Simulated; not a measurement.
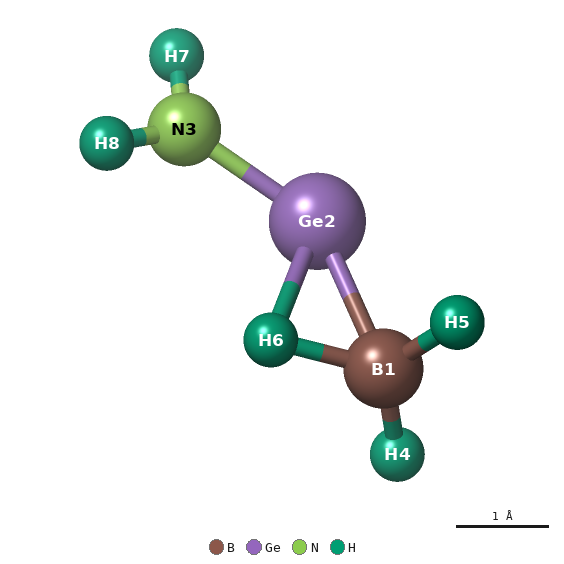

Orthographic view with a scale bar. The species has charge +1 and is a spin singlet. Computed geometry: PBE-D4/def2-SVP optimisation. No frequency run is at hand to confirm it as a minimum.

Give an XYZ file in the frame of the picture: x to the right, y up, z towards the viewer, origin at the mean of the atomic positions.

```xyz
8
BGeH5N
B    1.06  -1.25   0.55
Ge   0.34   0.36  -0.55
N   -1.12   1.37  -0.60
H    1.21  -2.19  -0.20
H    1.87  -0.75   1.30
H   -0.17  -0.94   0.79
H   -1.21   2.18  -1.24
H   -1.97   1.22  -0.04
```

Cost: the run behind this (8 atoms in its input) needed 62 s on 2 threads of Arm Neoverse N1. The host was shared with other jobs. The program was a development build.
